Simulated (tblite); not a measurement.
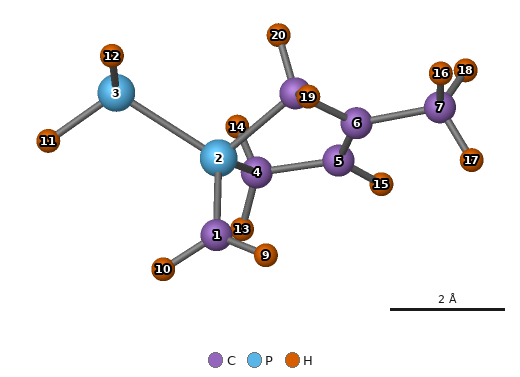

The input geometry (ball-and-stick view, seen at a tilt; atoms are numbered from 1 in the order of the input). Bond lengths as drawn: C–C 1.27 to 1.54 Å, C–H 1.08 to 1.12 Å, C–P 1.60 to 1.84 Å, H–P 1.46 to 1.47 Å and P–P 2.13 Å.

Geometry relaxation, with input and output: C6H12P2 (part 1 of 4)

System: C6H12P2.
Method: GFN2-xTB geometry optimisation, gas phase (tblite 0.8.0).

It belongs to a series of runs on one base structure; here: phosphine turned into its methylene ylide.

Input:
```
{"job": {"kind": "relax", "xc": "GFN2-xTB", "basis": "xTB"}, "charge": 0, "multiplicity": 1}
C     -1.576300    -1.581700    -0.260100
P     -1.156300    -0.097800     0.164400
P     -2.532400     0.920200     1.432800
C     -0.620500     0.920600    -1.267100
C      0.816900     0.589700    -1.284300
C      1.332600     0.142400    -0.209400
C      2.820700    -0.225100    -0.117800
C      0.476400     0.000500     0.980800
H     -0.842700    -2.363300    -0.379200
H     -2.646800    -1.830100    -0.438500
H     -3.925200     0.687300     1.038200
H     -2.390700     0.344200     2.764000
H     -1.168600     0.624800    -2.163600
H     -0.720800     1.989700    -1.032000
H      1.401700     0.749000    -2.228800
H      3.027900    -0.567000     0.907800
H      3.080900    -1.014500    -0.826400
H      3.429900     0.699600    -0.260800
H      0.696000    -0.902600     1.583600
H      0.492100     0.924800     1.593200
```

The first line tells a small driver script what to run in tblite; the rest is the geometry in Å.

Run on 1 CPU thread, shared host.

Run as:
```bash
OMP_NUM_THREADS=1 python <driver script> task.json out
```

What the program printed:
```
step      E/eV     max force
  0    -649.60720    4.806
  1    -650.01543    3.595
  2    -650.32514    1.705
  3    -650.56760    1.273
  4    -650.67915    1.021
  5    -650.75318    0.611
  6    -650.78643    0.614
  7    -650.83007    0.555
  8    -650.86381    0.646
  9    -650.90262    0.724
 10    -650.94063    0.789
 11    -650.98076    0.635
 12    -651.01096    0.442
 13    -651.03255    0.359
 14    -651.04463    0.220
 15    -651.05146    0.261
 16    -651.05728    0.189
 17    -651.06199    0.176
 18    -651.06585    0.201
 19    -651.06923    0.205
 20    -651.07269    0.207
 21    -651.07583    0.159
 22    -651.07836    0.126
 23    -651.08052    0.140
 24    -651.08261    0.118
 25    -651.08486    0.104
 26    -651.08726    0.107
 27    -651.08959    0.127
 28    -651.09161    0.116
 29    -651.09320    0.090
 30    -651.09454    0.082
 31    -651.09578    0.089
 32    -651.09680    0.088
 33    -651.09749    0.069
 34    -651.09796    0.063
 35    -651.09842    0.055
 36    -651.09897    0.061
 37    -651.09949    0.052
 38    -651.09981    0.037
 39    -651.09999    0.032
 40    -651.10014    0.036
 41    -651.10037    0.048
 42    -651.10064    0.048
 43    -651.10093    0.045
 44    -651.10122    0.039
 45    -651.10158    0.051
 46    -651.10205    0.073
 47    -651.10260    0.071
 48    -651.10315    0.050
 49    -651.10367    0.049
 50    -651.10420    0.060
 51    -651.10474    0.065
 52    -651.10521    0.058
 53    -651.10560    0.047
 54    -651.10602    0.052
 55    -651.10653    0.066
 56    -651.10705    0.068
 57    -651.10744    0.048
 58    -651.10773    0.044
 59    -651.10807    0.055
 60    -651.10864    0.072
 61    -651.10952    0.087
 62    -651.11063    0.083
 63    -651.11187    0.083
 64    -651.11329    0.080
 65    -651.11468    0.087
 66    -651.11329    0.342
 67    -651.11651    0.075
 68    -651.11715    0.055
 69    -651.11855    0.078
 70    -651.11906    0.061
 71    -651.12024    0.055
 72    -651.12084    0.047
 73    -651.12135    0.054
 74    -651.12193    0.055
 75    -651.12250    0.051
 76    -651.12261    0.120
 77    -651.12325    0.050
 78    -651.12360    0.046
 79    -651.12452    0.085
 80    -651.12518    0.084
 81    -651.12576    0.069
 82    -651.12618    0.049
 83    -651.12679    0.051
 84    -651.12706    0.053
 85    -651.12754    0.050
 86    -651.12801    0.080
 87    -651.12856    0.057
 88    -651.12901    0.058
 89    -651.12934    0.040
 90    -651.12959    0.040
 91    -651.12990    0.041
 92    -651.13032    0.047
 93    -651.13091    0.064
 94    -651.13155    0.060
 95    -651.13203    0.046
 96    -651.13239    0.038
 97    -651.13273    0.057
 98    -651.13319    0.078
 99    -651.13374    0.062
100    -651.13454    0.066
101    -651.13508    0.066
102    -651.13683    0.125
103    -651.13901    0.177
104    -651.14155    0.191
105    -651.14177    0.159
106    -651.14568    0.093
107    -651.14690    0.086
108    -651.14935    0.125
109    -651.15211    0.109
110    -651.15480    0.200
111    -651.15864    0.121
112    -651.16015    0.182
113    -651.16201    0.065
114    -651.16304    0.082
115    -651.16388    0.051
116    -651.16439    0.048
117    -651.16486    0.045
118    -651.16534    0.039
119    -651.16569    0.042
120    -651.16599    0.033
121    -651.16610    0.027
122    -651.16614    0.033
123    -651.16618    0.015
124    -651.16621    0.012
125    -651.16627    0.018
126    -651.16632    0.015
127    -651.16636    0.014
128    -651.16639    0.014
129    -651.16641    0.010
130    -651.16643    0.008
```

Trajectory as extended XYZ (Å, eV, eV/Å), 41 of the 131 frames kept, from step=0 to step=130:
```
20
Properties=species:S:1:pos:R:3:forces:R:3 step=0 energy=-649.60720
C    -1.5763   -1.5817   -0.2601   -1.9320  -4.3260  -0.8090
P    -1.1563   -0.0978    0.1644   -0.1230   0.7350   1.2950
P    -2.5324    0.9202    1.4328   -1.0690   2.4560   0.9380
C    -0.6205    0.9206   -1.2671   -0.1620   1.5290   0.1600
C     0.8169    0.5897   -1.2843   -0.5630   1.3090  -4.2820
C     1.3326    0.1424   -0.2094    3.5100  -1.4860   2.3430
C     2.8207   -0.2251   -0.1178   -0.3400   0.6880   0.8100
C     0.4764    0.0005    0.9808   -0.2230   0.2090   0.6650
H    -0.8427   -2.3633   -0.3792   -0.1640   0.1080  -0.1860
H    -2.6468   -1.8301   -0.4385    1.0910   0.2000   0.2190
H    -3.9252    0.6873    1.0382    1.3680  -0.6570   0.3580
H    -2.3907    0.3442    2.7640   -0.2610  -0.3930  -1.3890
H    -1.1686    0.6248   -2.1636    0.0070   0.2180  -0.0010
H    -0.7208    1.9897   -1.0320   -0.2460   0.0670  -0.4200
H     1.4017    0.7490   -2.2288   -0.5990  -0.2240   0.9340
H     3.0279   -0.5670    0.9078    0.0410  -0.0550  -0.4230
H     3.0809   -1.0145   -0.8264    0.0280   0.3730   0.1100
H     3.4299    0.6996   -0.2608   -0.3580  -0.8410  -0.1970
H     0.6960   -0.9026    1.5836   -0.1540   0.5070  -0.1650
H     0.4921    0.9248    1.5932    0.1500  -0.4180   0.0400
20
Properties=species:S:1:pos:R:3:forces:R:3 step=3 energy=-650.56760
C    -1.6136   -1.6733   -0.2547   -0.2350  -0.6320   0.2650
P    -1.1915   -0.1444    0.1987    0.0650   0.9390   0.3070
P    -2.5715    1.0590    1.4766    0.3730   0.7720  -0.0420
C    -0.6198    0.9614   -1.2607   -0.0460  -0.1880   0.3720
C     0.8277    0.5954   -1.3149   -0.5850   0.5500  -0.9510
C     1.3818    0.1390   -0.2192    0.2820  -0.3460   1.1920
C     2.8282   -0.2174   -0.0918   -0.2220  -0.0240  -0.0170
C     0.4799    0.0082    0.9841   -0.1370  -0.0750  -0.3900
H    -0.8356   -2.3837   -0.3946    0.0000  -0.3490  -0.1340
H    -2.6467   -1.8411   -0.4389   -0.2360  -0.3840  -0.1380
H    -3.8509    0.6441    1.0591    0.5100  -0.4790   0.1840
H    -2.4097    0.3205    2.6822   -0.2680  -0.1750  -0.7570
H    -1.1692    0.6441   -2.1573    0.0850   0.2960   0.1230
H    -0.7399    2.0208   -1.0512   -0.1520   0.1930  -0.1610
H     1.3922    0.7441   -2.2253   -0.1010  -0.0410  -0.0370
H     3.0381   -0.5761    0.9030    0.1370  -0.1510   0.2400
H     3.0836   -0.9873   -0.8138    0.1490  -0.0020  -0.0400
H     3.4229    0.6678   -0.2730    0.2660   0.0850  -0.1070
H     0.6880   -0.8816    1.5842    0.0550   0.1110   0.0420
H     0.5008    0.9113    1.6047    0.0600  -0.1020   0.0470
20
Properties=species:S:1:pos:R:3:forces:R:3 step=6 energy=-650.78643
C    -1.6324   -1.7127   -0.2081   -0.0900   0.2830   0.5240
P    -1.2146   -0.1345    0.2178   -0.0160   0.0460  -0.2240
P    -2.5595    1.1699    1.4879    0.2730  -0.4060  -0.3710
C    -0.6274    0.9715   -1.2351   -0.0550   0.1140   0.0030
C     0.8188    0.6112   -1.3204    0.0210   0.0520   0.2040
C     1.3820    0.1431   -0.2083   -0.0600   0.0440  -0.1270
C     2.8278   -0.2185   -0.0791    0.0430   0.0220  -0.0210
C     0.4709    0.0065    0.9693   -0.1230  -0.0270   0.1650
H    -0.8390   -2.4182   -0.4113   -0.3520   0.1920   0.0450
H    -2.6679   -1.8827   -0.4525    0.2400  -0.1870  -0.0640
H    -3.7698    0.5884    1.0819    0.2760  -0.0380  -0.0480
H    -2.4379    0.2989    2.5820    0.0190   0.0370  -0.2030
H    -1.1653    0.6780   -2.1427   -0.0450   0.1050   0.0360
H    -0.7617    2.0472   -1.0707   -0.0430  -0.0950   0.0420
H     1.3820    0.7411   -2.2368   -0.1840   0.0160   0.0610
H     3.0551   -0.5912    0.9178    0.0080   0.0350  -0.0690
H     3.0964   -0.9768   -0.8110    0.0230  -0.0830   0.0050
H     3.4407    0.6588   -0.2845    0.0610  -0.0190   0.0850
H     0.6882   -0.8656    1.5884    0.0310  -0.0750  -0.0070
H     0.5084    0.8963    1.6125   -0.0270  -0.0170  -0.0370
20
Properties=species:S:1:pos:R:3:forces:R:3 step=10 energy=-650.94063
C    -1.6782   -1.7170   -0.0347   -0.1660  -0.6130   0.4690
P    -1.2171   -0.1128    0.1825    0.1980  -0.2220  -0.0290
P    -2.4819    1.1499    1.4027   -0.1730   0.1750   0.2100
C    -0.6345    0.9978   -1.2269    0.0350   0.0010  -0.0780
C     0.8091    0.6386   -1.2951   -0.0190   0.0320  -0.2660
C     1.3766    0.1468   -0.2015    0.1270  -0.0520   0.1740
C     2.8311   -0.2179   -0.0817   -0.0790  -0.0190  -0.0030
C     0.4516   -0.0023    0.9779    0.1710   0.0240  -0.1430
H    -0.9151   -2.3789   -0.4124    0.2990   0.1410  -0.0460
H    -2.6349   -1.9378   -0.4760   -0.2430   0.3190   0.0150
H    -3.6708    0.5421    1.0629   -0.1990  -0.0240  -0.4160
H    -2.4349    0.2864    2.4867    0.3300  -0.0490   0.1310
H    -1.1766    0.7219   -2.1336    0.0030   0.0050  -0.1440
H    -0.7871    2.0622   -1.0627   -0.0080   0.1870   0.1600
H     1.3330    0.7477   -2.2299    0.1150   0.0980  -0.0590
H     3.0640   -0.5912    0.9109   -0.0540  -0.0210   0.0610
H     3.1055   -0.9864   -0.8047   -0.0700   0.0300  -0.0060
H     3.4632    0.6497   -0.2704   -0.0620   0.0160  -0.0230
H     0.6890   -0.8775    1.5879   -0.1350  -0.0220  -0.0550
H     0.5029    0.8893    1.6150   -0.0700  -0.0050   0.0490
20
Properties=species:S:1:pos:R:3:forces:R:3 step=13 energy=-651.03255
C    -1.7044   -1.7732    0.0643    0.1020   0.0100   0.0770
P    -1.2035   -0.1436    0.1693   -0.1530   0.2660   0.1870
P    -2.4816    1.1366    1.3937   -0.0200  -0.0630   0.0330
C    -0.6318    1.0073   -1.2402   -0.0920  -0.1490   0.1380
C     0.8132    0.6415   -1.3005   -0.0430   0.0810  -0.1670
C     1.3835    0.1497   -0.2044   -0.0930   0.0520  -0.0180
C     2.8290   -0.2196   -0.0824   -0.0180   0.0170   0.0320
C     0.4636   -0.0023    0.9720   -0.2120  -0.0320  -0.0260
H    -0.9089   -2.3408   -0.4122    0.0790  -0.1180   0.0050
H    -2.6410   -1.9068   -0.4753   -0.0160   0.1500   0.1270
H    -3.6732    0.5372    1.0030    0.0520  -0.0200  -0.1420
H    -2.3883    0.2806    2.4906    0.1020  -0.0070  -0.0710
H    -1.1799    0.7318   -2.1499    0.1290   0.1440  -0.0030
H    -0.7917    2.0773   -1.0370    0.0250  -0.2620   0.0390
H     1.3351    0.7631   -2.2339    0.1670   0.0710  -0.0730
H     3.0562   -0.5901    0.9103   -0.0270  -0.0630   0.1170
H     3.0966   -0.9870   -0.8033    0.0060  -0.0450  -0.0800
H     3.4575    0.6479   -0.2663    0.0430   0.0690  -0.0630
H     0.6732   -0.8869    1.5797   -0.0040   0.0220  -0.0530
H     0.4911    0.8882    1.6195   -0.0280  -0.1220  -0.0600
20
Properties=species:S:1:pos:R:3:forces:R:3 step=16 energy=-651.05728
C    -1.6967   -1.7798    0.0828    0.0530   0.1510  -0.0260
P    -1.2156   -0.1371    0.1823    0.0040  -0.1180  -0.0820
P    -2.4899    1.1342    1.3998   -0.0220   0.0680  -0.0300
C    -0.6362    0.9932   -1.2339    0.0630  -0.0270  -0.0720
C     0.8133    0.6453   -1.3130    0.0560  -0.0550   0.1130
C     1.3771    0.1549   -0.2099    0.0000  -0.0120  -0.0540
C     2.8262   -0.2186   -0.0799   -0.0230   0.0090  -0.0090
C     0.4504   -0.0046    0.9650    0.0370  -0.0050  -0.0370
H    -0.8989   -2.3439   -0.4098   -0.1140   0.0290   0.0710
H    -2.6424   -1.8819   -0.4575    0.0990   0.0140   0.1600
H    -3.6729    0.5354    0.9764    0.0720  -0.0470  -0.0320
H    -2.3681    0.2768    2.4899    0.0020  -0.0610  -0.0480
H    -1.1691    0.7453   -2.1554   -0.0230   0.0280  -0.0440
H    -0.7900    2.0567   -1.0257   -0.0220  -0.0380   0.0920
H     1.3532    0.7744   -2.2406   -0.0240   0.0590   0.0580
H     3.0501   -0.5945    0.9180   -0.0520   0.0350  -0.0870
H     3.0932   -0.9876   -0.8077   -0.0370   0.0600   0.0630
H     3.4571    0.6515   -0.2715   -0.0380  -0.0660   0.0190
H     0.6683   -0.8871    1.5716   -0.0210  -0.0280  -0.0600
H     0.4860    0.8780    1.6161   -0.0120   0.0040   0.0070
20
Properties=species:S:1:pos:R:3:forces:R:3 step=20 energy=-651.07269
C    -1.6923   -1.7715    0.1191   -0.0280  -0.0080  -0.0100
P    -1.2135   -0.1353    0.1737    0.0410   0.1050   0.0180
P    -2.4865    1.1411    1.3880    0.0270  -0.0610  -0.0300
C    -0.6325    0.9853   -1.2418   -0.0350   0.0710  -0.0150
C     0.8166    0.6472   -1.3122   -0.0350   0.0370  -0.0730
C     1.3754    0.1545   -0.2119    0.0130   0.0270   0.0040
C     2.8188   -0.2161   -0.0801    0.0350  -0.0150   0.0020
C     0.4474   -0.0077    0.9559    0.0230   0.0060   0.0400
H    -0.9172   -2.3384   -0.3927    0.0920  -0.0940   0.0340
H    -2.6333   -1.8698   -0.4152   -0.1870  -0.0460   0.0760
H    -3.6460    0.5160    0.9436    0.0010  -0.0150  -0.0110
H    -2.3510    0.2615    2.4617   -0.0240   0.0020  -0.0520
H    -1.1666    0.7668   -2.1697    0.0050  -0.0120  -0.0320
H    -0.7964    2.0386   -0.9954    0.0080   0.0360   0.0320
H     1.3565    0.7967   -2.2340    0.0380   0.0260  -0.0130
H     3.0370   -0.5932    0.9133   -0.0020  -0.0150   0.0760
H     3.0854   -0.9832   -0.8029    0.0000  -0.0620  -0.0540
H     3.4550    0.6456   -0.2702    0.0140   0.0580   0.0030
H     0.6591   -0.8965    1.5533   -0.0130  -0.0500  -0.0070
H     0.4789    0.8692    1.6146    0.0280   0.0100   0.0130
20
Properties=species:S:1:pos:R:3:forces:R:3 step=23 energy=-651.08052
C    -1.6912   -1.7642    0.1280   -0.0250  -0.0110  -0.0250
P    -1.2063   -0.1277    0.1684   -0.0900  -0.1070  -0.0030
P    -2.4840    1.1429    1.3793   -0.0070  -0.0620  -0.0620
C    -0.6328    0.9907   -1.2503    0.0070   0.0200   0.0450
C     0.8165    0.6512   -1.3166    0.0370   0.0610   0.0240
C     1.3764    0.1580   -0.2146   -0.0040   0.0480  -0.0570
C     2.8191   -0.2169   -0.0802    0.0220  -0.0040  -0.0040
C     0.4521   -0.0081    0.9544   -0.0440  -0.0030  -0.0270
H    -0.9181   -2.3492   -0.3748   -0.0600  -0.0030   0.0520
H    -2.6531   -1.8711   -0.3750    0.0050  -0.0340   0.0850
H    -3.6310    0.5020    0.9261   -0.0220   0.0180  -0.0210
H    -2.3479    0.2513    2.4384   -0.0070  -0.0100   0.0240
H    -1.1652    0.7766   -2.1823    0.0290   0.0440   0.0490
H    -0.7993    2.0360   -0.9741    0.0130   0.0610  -0.0690
H     1.3635    0.8134   -2.2313    0.0340   0.0000  -0.0440
H     3.0287   -0.5933    0.9179    0.0150   0.0040  -0.0170
H     3.0805   -0.9866   -0.8052    0.0180  -0.0020   0.0130
H     3.4545    0.6478   -0.2687    0.0110  -0.0150   0.0100
H     0.6519   -0.9082    1.5408    0.0090   0.0140  -0.0010
H     0.4804    0.8662    1.6167    0.0590  -0.0190   0.0280
```

The GFN2-xTB geometry optimisation behind this (20 atoms in its input) took 1.2 s of wall time on one thread of Arm Neoverse V1, with a peak memory of 0.18 GiB. The machine was shared with other jobs, which can slow a run.
